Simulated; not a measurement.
## Al₁₂H₃C: geometry relaxation (part 3 of 3)

The same run, continued: Al₁₂H₃C (slab, 16 atoms in the cell); DFT PBEsol, scalar-relativistic, plane waves, PAW, PAW set soft_1, no spin polarisation; cutoff 420 eV, 3×3×1 k-mesh, Gaussian smearing of 0.1 eV. The input holds or restrains some coordinates. It belongs to a series of runs on one base structure; here: end point B relaxed.

Geometry of the input (Å; fractional positions):
```
5.7276  0.0000  0.0000
2.8638  4.9602  0.0000
0.0000  0.0000  15.6765
Al 0.1667  0.1667  0.0638
Al 0.6667  0.1667  0.0638
Al 0.1667  0.6667  0.0638
Al 0.6667  0.6667  0.0638
Al -0.1667  0.3333  0.2129
Al 0.3333  0.3333  0.2129
Al -0.1667  0.8333  0.2129
Al 0.3333  0.8333  0.2129
Al 0.0000  0.0000  0.3621
Al 0.5000  0.0000  0.3621
Al 0.0000  0.5000  0.3621
Al 0.5000  0.5000  0.3621
C  0.1667  0.6667  0.4361
H  0.1667  0.1667  0.3423
H  0.2201  0.4660  0.4718
H  0.3154  0.7180  0.4718
```

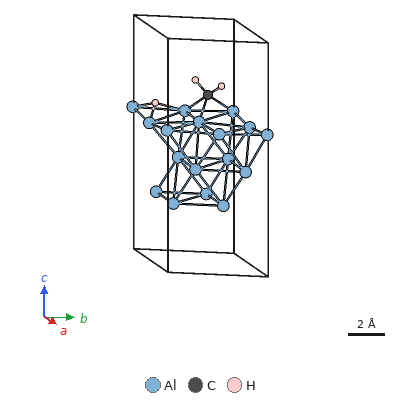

Fig. 1: The geometry at step 6 of the log (ball-and-stick view of the cell of the calculation, with the vacuum cut short, seen slightly off an axis).

### Trajectory as extended XYZ (Å, eV, eV/Å), 11 frames, from step=1 to step=11
```
16
Lattice="5.7276 0.0000 0.0000 2.8638 4.9602 0.0000 0.0000 0.0000 15.6765" Properties=species:S:1:pos:R:3:forces:R:3 step=1 energy=-6583.23584
Al    1.4319    0.8267    1.0000   -0.0057   0.0269   0.1084
Al    4.2957    0.8267    1.0000    0.0038   0.0185   0.1820
Al    2.8638    3.3068    1.0000   -0.0136  -0.0056   0.3220
Al    5.7276    3.3068    1.0000    0.0130  -0.0245   0.1442
Al    0.0000    1.6534    3.3383   -0.1143   0.0651  -0.3237
Al    2.8638    1.6534    3.3383    0.0858  -0.0785  -0.2487
Al    1.4319    4.1335    3.3383   -0.0285  -0.0087  -0.0053
Al    4.2957    4.1335    3.3383    0.0745  -0.0776  -0.1467
Al    0.0000    0.0000    5.6765   -1.9311   0.2000   0.0050
Al    2.8638    0.0000    5.6765    1.4627  -0.9001  -0.4636
Al    1.4319    2.4801    5.6765   -1.1184   1.3490  -0.5846
Al    4.2957    2.4801    5.6765    1.2236  -0.9146  -0.7384
C     2.8638    3.3068    6.8365    1.8207  -1.1539   1.6925
H     1.4319    0.8267    5.3665   -0.0069   0.2026   0.1329
H     2.5952    2.3116    7.3965   -0.1259   1.3318   0.0180
H     3.8626    3.5615    7.3965   -1.3393  -0.0303  -0.0938
16
Lattice="5.7276 0.0000 0.0000 2.8638 4.9602 0.0000 0.0000 0.0000 15.6765" Properties=species:S:1:pos:R:3:forces:R:3 step=2 energy=-6584.14942
Al    1.4319    0.8267    1.0000    0.0030   0.0278  -0.0714
Al    4.2957    0.8267    1.0000   -0.0049   0.0272  -0.0747
Al    2.8638    3.3068    1.0000   -0.0218  -0.0262   0.1208
Al    5.7276    3.3068    1.0000   -0.0033  -0.0456  -0.0863
Al   -0.0098    1.6523    3.2554    0.0971  -0.0521   0.0138
Al    2.8773    1.6350    3.2722   -0.0379  -0.0361   0.0724
Al    1.4400    4.1227    3.2884    0.1148  -0.0484  -0.0165
Al    4.2993    4.1122    3.3009   -0.0110   0.0281   0.1106
Al   -0.1113    0.0210    5.6829   -0.6870  -0.0376  -0.0580
Al    2.9550   -0.0738    5.5277    0.0577  -0.1142  -0.4459
Al    1.3969    2.5741    5.6203   -0.3958   0.3740  -0.4933
Al    4.3837    2.3907    5.6360    0.1252  -0.1823  -0.2799
C     2.9271    3.2771    6.8052    1.2437  -1.1696   1.4901
H     1.4256    0.8401    5.4450    0.2651  -0.0410   0.6204
H     2.5125    2.4422    7.5149    0.0233   1.2047  -0.6053
H     3.8338    3.5626    7.4426   -0.7709   0.0919  -0.3007
16
Lattice="5.7276 0.0000 0.0000 2.8638 4.9602 0.0000 0.0000 0.0000 15.6765" Properties=species:S:1:pos:R:3:forces:R:3 step=3 energy=-6584.51827
Al    1.4319    0.8267    1.0000    0.0034   0.0098  -0.0712
Al    4.2957    0.8267    1.0000   -0.0012   0.0428  -0.0981
Al    2.8638    3.3068    1.0000    0.0005  -0.0421   0.0886
Al    5.7276    3.3068    1.0000   -0.0293  -0.0579  -0.0945
Al    0.0083    1.6405    3.2479    0.0903  -0.0468  -0.0169
Al    2.8764    1.6264    3.2726   -0.0057  -0.0026  -0.0124
Al    1.4626    4.1129    3.2672    0.1271  -0.0294  -0.1768
Al    4.2972    4.1094    3.3117   -0.0230  -0.0092  -0.0436
Al   -0.1712    0.0047    5.6828   -0.0081  -0.0755   0.0208
Al    2.9650   -0.1006    5.4369   -0.4437   0.2067  -0.1492
Al    1.3932    2.6196    5.5729   -0.1140  -0.2071  -0.2633
Al    4.4075    2.3529    5.5951   -0.2148   0.0768   0.0424
C     2.9777    3.2476    6.8014    0.5564  -0.6830   0.6791
H     1.4303    0.8400    5.6365    0.2611  -0.0849   0.7169
H     2.4713    2.5305    7.5366    0.0162   0.6653  -0.5042
H     3.8123    3.5848    7.4643   -0.2161   0.2376  -0.1167
16
Lattice="5.7276 0.0000 0.0000 2.8638 4.9602 0.0000 0.0000 0.0000 15.6765" Properties=species:S:1:pos:R:3:forces:R:3 step=4 energy=-6584.74387
Al    1.4319    0.8267    1.0000   -0.0026  -0.0047  -0.0924
Al    4.2957    0.8267    1.0000    0.0087   0.0508  -0.1495
Al    2.8638    3.3068    1.0000    0.0184  -0.0504   0.0065
Al    5.7276    3.3068    1.0000   -0.0408  -0.0634  -0.1291
Al    0.0215    1.6328    3.2407    0.0617  -0.0389   0.0547
Al    2.8789    1.6241    3.2627    0.0048  -0.0087   0.0383
Al    1.4785    4.1088    3.2419    0.0679  -0.0012  -0.0543
Al    4.2954    4.1040    3.2972   -0.0062  -0.0134  -0.0075
Al   -0.1811   -0.0093    5.6823    0.0735  -0.0406  -0.0325
Al    2.9392   -0.1001    5.4002   -0.3094   0.1585  -0.0450
Al    1.3947    2.6119    5.5447   -0.1087  -0.2530  -0.2094
Al    4.4037    2.3411    5.5862   -0.1563   0.0442   0.0677
C     3.0067    3.2323    6.8018    0.3782  -0.1819   0.1160
H     1.4490    0.8296    5.8326    0.1810  -0.0561   0.6146
H     2.4478    2.5859    7.5254   -0.1188   0.2114  -0.1519
H     3.7987    3.6251    7.4734   -0.0513   0.2476  -0.0230
16
Lattice="5.7276 0.0000 0.0000 2.8638 4.9602 0.0000 0.0000 0.0000 15.6765" Properties=species:S:1:pos:R:3:forces:R:3 step=5 energy=-6584.90051
Al    1.4319    0.8267    1.0000   -0.0054  -0.0185  -0.0482
Al    4.2957    0.8267    1.0000    0.0155   0.0578  -0.1437
Al    2.8638    3.3068    1.0000    0.0326  -0.0572  -0.0013
Al    5.7276    3.3068    1.0000   -0.0509  -0.0658  -0.1041
Al    0.0324    1.6235    3.2499    0.0186  -0.0216  -0.0053
Al    2.8823    1.6205    3.2696    0.0111   0.0006  -0.0105
Al    1.4878    4.1089    3.2363    0.0147   0.0061  -0.0530
Al    4.2964    4.0979    3.2961    0.0055  -0.0231  -0.0396
Al   -0.1757   -0.0186    5.6658    0.0683  -0.0417  -0.0144
Al    2.9117   -0.0940    5.3911   -0.1402   0.0762   0.0640
Al    1.3878    2.5843    5.5138   -0.0776  -0.1817  -0.0422
Al    4.3979    2.3306    5.5890   -0.0638  -0.0018   0.0706
C     3.0324    3.2308    6.7924    0.1768  -0.0114   0.1298
H     1.4739    0.8180    6.0300    0.1070  -0.0113   0.3834
H     2.4238    2.6277    7.5108   -0.0072   0.1528  -0.1338
H     3.7856    3.6869    7.4727   -0.1048   0.1406  -0.0477
16
Lattice="5.7276 0.0000 0.0000 2.8638 4.9602 0.0000 0.0000 0.0000 15.6765" Properties=species:S:1:pos:R:3:forces:R:3 step=6 energy=-6584.95765
Al    1.4319    0.8267    1.0000   -0.0267  -0.0492   0.0155
Al    4.2957    0.8267    1.0000    0.0355   0.0443  -0.1125
Al    2.8638    3.3068    1.0000    0.0466  -0.0419   0.0352
Al    5.7276    3.3068    1.0000   -0.0796  -0.0427  -0.0868
Al    0.0360    1.6306    3.2579    0.0195  -0.0071  -0.0132
Al    2.8890    1.6188    3.2888   -0.0232   0.0401   0.0181
Al    1.4793    4.1052    3.2378    0.0044  -0.0077  -0.0310
Al    4.2964    4.0994    3.2992    0.0345  -0.0273  -0.0562
Al   -0.1757    0.0050    5.6121    0.0586  -0.0360   0.0737
Al    2.8987   -0.0996    5.4187   -0.0481   0.1000   0.0164
Al    1.4000    2.5590    5.5439   -0.0672  -0.1289  -0.0689
Al    4.3921    2.3342    5.6235   -0.0467   0.0555   0.0563
C     3.0736    3.3286    6.7947    0.0839  -0.1445   0.1668
H     1.4776    0.7613    6.1718    0.1597   0.2103   0.1346
H     2.4618    2.7980    7.5593   -0.0354   0.0474  -0.0919
H     3.8103    3.8796    7.4249   -0.1152  -0.0127  -0.0531
16
Lattice="5.7276 0.0000 0.0000 2.8638 4.9602 0.0000 0.0000 0.0000 15.6765" Properties=species:S:1:pos:R:3:forces:R:3 step=7 energy=-6584.99001
Al    1.4319    0.8267    1.0000   -0.0202  -0.0284   0.0786
Al    4.2957    0.8267    1.0000    0.0255   0.0854  -0.0785
Al    2.8638    3.3068    1.0000    0.0596  -0.0557   0.0694
Al    5.7276    3.3068    1.0000   -0.0676  -0.0553  -0.0535
Al    0.0427    1.6365    3.2683   -0.0103  -0.0113   0.0048
Al    2.8927    1.6464    3.3006    0.0155   0.0000   0.0021
Al    1.4912    4.1291    3.2460   -0.0057   0.0247   0.0194
Al    4.3194    4.1094    3.3042   -0.0017   0.0014   0.0519
Al   -0.1358    0.0240    5.6637   -0.0353  -0.0532  -0.0540
Al    2.9026   -0.0455    5.4423   -0.0140  -0.0403   0.0239
Al    1.3830    2.5789    5.5271   -0.0468  -0.0307   0.0672
Al    4.3928    2.3538    5.6695   -0.0115   0.0598   0.0041
C     3.0523    3.3163    6.8356    0.1039   0.0482   0.0056
H     1.5425    0.8510    6.3022    0.0215   0.0430  -0.0691
H     2.3755    2.7859    7.5418    0.0219   0.0237  -0.0433
H     3.7286    3.8763    7.5193   -0.0351  -0.0117  -0.0280
16
Lattice="5.7276 0.0000 0.0000 2.8638 4.9602 0.0000 0.0000 0.0000 15.6765" Properties=species:S:1:pos:R:3:forces:R:3 step=8 energy=-6584.99306
Al    1.4319    0.8267    1.0000   -0.0269  -0.0425   0.0707
Al    4.2957    0.8267    1.0000    0.0260   0.0860  -0.0851
Al    2.8638    3.3068    1.0000    0.0550  -0.0669   0.0704
Al    5.7276    3.3068    1.0000   -0.0947  -0.0599  -0.0662
Al    0.0372    1.6302    3.2628    0.0178   0.0140   0.0128
Al    2.8985    1.6521    3.3026    0.0082   0.0115  -0.0020
Al    1.4816    4.1188    3.2459    0.0215   0.0556   0.0128
Al    4.3181    4.1155    3.3064    0.0276   0.0064   0.0291
Al   -0.1606    0.0207    5.6500    0.0385   0.0083   0.0361
Al    2.9049   -0.0378    5.4440   -0.0160  -0.0167   0.0259
Al    1.3556    2.5582    5.5237   -0.0295   0.0531  -0.0043
Al    4.3827    2.3780    5.6683   -0.0277   0.0245   0.0207
C     3.1137    3.3890    6.8632    0.0068  -0.0238  -0.0064
H     1.5732    0.9172    6.2896    0.0159  -0.0712  -0.0088
H     2.4050    2.8565    7.5358    0.0271   0.0651  -0.0345
H     3.8006    3.9139    7.5657   -0.0496  -0.0437  -0.0704
16
Lattice="5.7276 0.0000 0.0000 2.8638 4.9602 0.0000 0.0000 0.0000 15.6765" Properties=species:S:1:pos:R:3:forces:R:3 step=9 energy=-6584.99687
Al    1.4319    0.8267    1.0000   -0.0213  -0.0363   0.0771
Al    4.2957    0.8267    1.0000    0.0274   0.1010  -0.0841
Al    2.8638    3.3068    1.0000    0.0604  -0.0601   0.0787
Al    5.7276    3.3068    1.0000   -0.0826  -0.0465  -0.0555
Al    0.0464    1.6462    3.2644    0.0056   0.0061  -0.0023
Al    2.9017    1.6648    3.3031    0.0014   0.0073  -0.0154
Al    1.4923    4.1422    3.2476    0.0035   0.0133  -0.0060
Al    4.3281    4.1258    3.3113    0.0061   0.0035  -0.0088
Al   -0.1466    0.0403    5.6477   -0.0222   0.0870  -0.0615
Al    2.9092   -0.0278    5.4474    0.0053  -0.0006  -0.0055
Al    1.3609    2.5835    5.5249   -0.0166   0.0083  -0.0093
Al    4.3828    2.3900    5.6627    0.0786  -0.0714  -0.0676
C     3.0972    3.3868    6.8276   -0.0592  -0.0076   0.0984
H     1.5679    0.9104    6.2787    0.0029  -0.0118   0.0053
H     2.3923    2.8702    7.5132   -0.0031   0.0092   0.0266
H     3.7811    3.9202    7.5210    0.0142  -0.0015   0.0297
16
Lattice="5.7276 0.0000 0.0000 2.8638 4.9602 0.0000 0.0000 0.0000 15.6765" Properties=species:S:1:pos:R:3:forces:R:3 step=10 energy=-6584.99904
Al    1.4319    0.8267    1.0000   -0.0218  -0.0287   0.0686
Al    4.2957    0.8267    1.0000    0.0348   0.1155  -0.0905
Al    2.8638    3.3068    1.0000    0.0623  -0.0571   0.0717
Al    5.7276    3.3068    1.0000   -0.0765  -0.0376  -0.0599
Al    0.0569    1.6626    3.2634   -0.0027  -0.0075  -0.0052
Al    2.9102    1.6804    3.3003   -0.0072  -0.0070   0.0027
Al    1.5043    4.1603    3.2483   -0.0126  -0.0074  -0.0054
Al    4.3376    4.1392    3.3098    0.0001  -0.0033   0.0014
Al   -0.1425    0.0615    5.6487    0.0056  -0.0030   0.0138
Al    2.9141   -0.0191    5.4456    0.0025  -0.0008  -0.0018
Al    1.3610    2.5940    5.5235    0.0122   0.0065   0.0099
Al    4.3775    2.3992    5.6600   -0.0007   0.0089   0.0074
C     3.0978    3.4097    6.8424    0.0018   0.0119  -0.0098
H     1.5792    0.9213    6.2774   -0.0052   0.0062   0.0019
H     2.3843    2.9125    7.5337   -0.0042   0.0059  -0.0088
H     3.8033    3.9224    7.5309    0.0116  -0.0028   0.0042
16
Lattice="5.7276 0.0000 0.0000 2.8638 4.9602 0.0000 0.0000 0.0000 15.6765" Properties=species:S:1:pos:R:3:forces:R:3 step=11 energy=-6584.99904
Al    1.4319    0.8267    1.0000   -0.0218  -0.0287   0.0685
Al    4.2957    0.8267    1.0000    0.0349   0.1154  -0.0905
Al    2.8638    3.3068    1.0000    0.0623  -0.0570   0.0716
Al    5.7276    3.3068    1.0000   -0.0765  -0.0376  -0.0599
Al    0.0569    1.6626    3.2634   -0.0027  -0.0075  -0.0052
Al    2.9102    1.6804    3.3003   -0.0071  -0.0070   0.0027
Al    1.5043    4.1603    3.2483   -0.0127  -0.0075  -0.0055
Al    4.3376    4.1392    3.3098    0.0001  -0.0033   0.0013
Al   -0.1425    0.0615    5.6487    0.0056  -0.0030   0.0139
Al    2.9141   -0.0191    5.4456    0.0025  -0.0008  -0.0018
Al    1.3610    2.5940    5.5235    0.0121   0.0065   0.0099
Al    4.3775    2.3992    5.6600   -0.0007   0.0090   0.0075
C     3.0978    3.4097    6.8424    0.0018   0.0119  -0.0096
H     1.5792    0.9213    6.2774   -0.0053   0.0062   0.0019
H     2.3843    2.9125    7.5337   -0.0040   0.0062  -0.0089
H     3.8033    3.9224    7.5309    0.0115  -0.0029   0.0041
```

### Summary

```tsv
quantity	value
outcome	converged under the restraints of the input
electrons treated	43
free energy	−6584.9990 eV
Fermi energy	1.825 eV
final volume	445.37 Å³
largest force (length of the vector) at the end, held atoms and coordinates included	0.151 eV/Å
hardware	1 thread of Arm Neoverse V2, 24 GiB of memory available, shared host
wall time	46 s
peak memory	0.49 GiB
```

### Notes

Warnings of the run: the PAW datasets were made with another functional.
